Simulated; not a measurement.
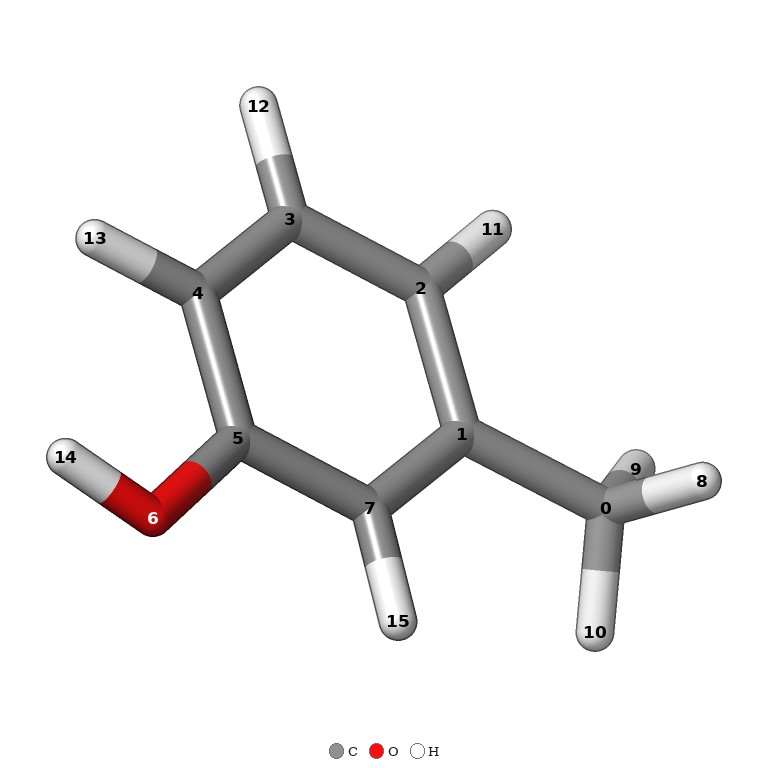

Starting geometry of the run. Atoms are numbered from 0, in the order of the input.

Input file:

```yaml
crystal:
  periodic: [false, false, false]
  atoms:
    - {symbol: C, position_ang: [0.739276, -1.788485, 1.435847]}
    - {symbol: C, position_ang: [0.373649, -0.675212, 0.501887]}
    - {symbol: C, position_ang: [1.351699, -0.022563, -0.245504]}
    - {symbol: C, position_ang: [1.006868, 1.025342, -1.082348]}
    - {symbol: C, position_ang: [-0.311136, 1.439402, -1.191844]}
    - {symbol: C, position_ang: [-1.290099, 0.789162, -0.451212]}
    - {symbol: O, position_ang: [-2.600410, 1.137723, -0.512419]}
    - {symbol: C, position_ang: [-0.946778, -0.261873, 0.388631]}
    - {symbol: H, position_ang: [0.949511, -1.400844, 2.437571]}
    - {symbol: H, position_ang: [1.632481, -2.314786, 1.094874]}
    - {symbol: H, position_ang: [-0.071478, -2.513126, 1.529747]}
    - {symbol: H, position_ang: [2.385766, -0.340231, -0.171298]}
    - {symbol: H, position_ang: [1.772290, 1.527738, -1.663058]}
    - {symbol: H, position_ang: [-0.579278, 2.259070, -1.851836]}
    - {symbol: H, position_ang: [-2.703051, 1.869587, -1.126780]}
    - {symbol: H, position_ang: [-1.732312, -0.753504, 0.951843]}
basis:
  gaussian: {orbitals: def2-SVP}
hamiltonian: {xc: {name: PBE}}
md: {timestep: 0.5 fs, n_steps: 50, ensemble: nve, temperature: 500, initial_velocities: maxwell_boltzmann, seed: 988}
```

It was started with:

```sh
dft run in.yaml --threads 2 --pin off --events-out ev --progress --plain --max-ram 32768MiB --backend cpu
```

Result (its end):

```
mean field -9417.32238195 eV, -346.0802142465 hartree, gradient 1.3e-5 eV, S^2 0.000000; 1 other end points of the search recorded, 0 dependent functions left out
the calculation of the forces begins
reference -9417.32241730 eV, -346.0802155455 hartree; 29, 29 occupied and 123, 123 virtual orbitals, 1713 factors
md step    50: t =    25.00 fs  T =   208.1 K  F+E_penalty+E_count = -9417.32238195 eV  E_kin = 0.376563 eV  conserved = -9416.94581860 eV  (55 SCF iters)
Total energy: -9417.32241730 eV, -346.0802155455 hartree
Atom 0 at     0.683603    -1.903721     1.427205 Å, force     0.601662     1.393437     1.375682 eV/Å
Atom 1 at     0.450977    -0.655185     0.543989 Å, force    -1.025295    -0.932631    -0.598246 eV/Å
Atom 2 at     1.411289     0.094823    -0.183384 Å, force     0.383525    -0.158125    -0.109979 eV/Å
Atom 3 at     1.025542     1.081559    -1.118602 Å, force    -0.706423    -1.265054     0.588188 eV/Å
Atom 4 at    -0.355745     1.305577    -1.268638 Å, force     0.515981     2.376969    -1.054945 eV/Å
Atom 5 at    -1.331093     0.760594    -0.442439 Å, force    -0.671402    -0.234438     0.158458 eV/Å
Atom 6 at    -2.642954     1.254486    -0.499010 Å, force     1.307482    -0.633411    -0.153532 eV/Å
Atom 7 at    -0.906813    -0.315110     0.383620 Å, force    -1.732413    -0.259862     0.918872 eV/Å
Atom 8 at     1.092654    -1.407634     2.383213 Å, force    -0.424525    -0.948813    -0.485315 eV/Å
Atom 9 at     1.511616    -2.552933     1.088184 Å, force    -0.067266    -0.086439    -0.244359 eV/Å
Atom 10 at    -0.236309    -2.538201     1.718288 Å, force     1.002325     1.000944    -0.631326 eV/Å
Atom 11 at     2.487219    -0.097877    -0.099521 Å, force     0.163643    -0.279521     0.201739 eV/Å
Atom 12 at     1.781416     1.543775    -1.772906 Å, force    -0.149338     0.174773     0.125101 eV/Å
Atom 13 at    -0.665816     2.159385    -1.946641 Å, force     0.137418    -0.690798     0.296569 eV/Å
Atom 14 at    -2.621872     1.939420    -1.213444 Å, force    -0.086766    -0.419925     0.481470 eV/Å
Atom 15 at    -1.666507    -0.930033     0.994376 Å, force     0.751394     0.962896    -0.868375 eV/Å
Dipole moment:     0.119631     0.093644    -0.131430 e Å
```

The run converged.

Timing: the run behind this (16 atoms in its input) took 2.3 min (wall time) on 2 threads of AMD EPYC 7R13. The host was shared, so the time is rough. The program was a development build.
